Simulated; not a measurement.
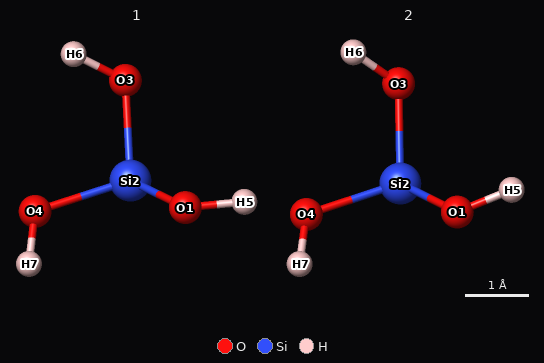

Two geometries of SiH$_{3}$O$_{3}$ (multiplicity 2), drawn at one scale. One is the start of a relaxation, the other its converged end. The picture is a ball-and-stick view, seen at a tilt.

These are results of UKS PBE0-D4/def2-TZVP, not measurements. Settings: force threshold 0.005 eV/Å; at most 150 steps.

Question: Which geometry has the lower energy?

Answer: Structure 1 is the relaxed one. The start comes from GFN2-xTB. The largest move after the best rigid fit is that of H5, 0.22 Å. Largest moves by element: H 0.22 Å, O 0.13 Å, Si 0.09 Å. Among the contacts that change: Si2–O3 1.625 → 1.637 Å, O1–H5 0.953 → 0.959 Å. Bond angles that change, for instance: Si2–O3–H6 119.0° → 116.2°, Si2–O1–H5 119.5° → 117.0°, O3–Si2–O4 108.3° → 106.3°. Among other motions, groups turn about O1–Si2 by about 25°. The energy falls by 0.46 kcal/mol in 14 geometry steps. Largest force component: 0.33 eV/Å at the start, 0.0038 eV/Å at the end.

The PBE0-D4/def2-TZVP relaxation behind this (7 atoms in its input) took 48 s of wall time on 2 threads (processor not recorded). The program was a development build.
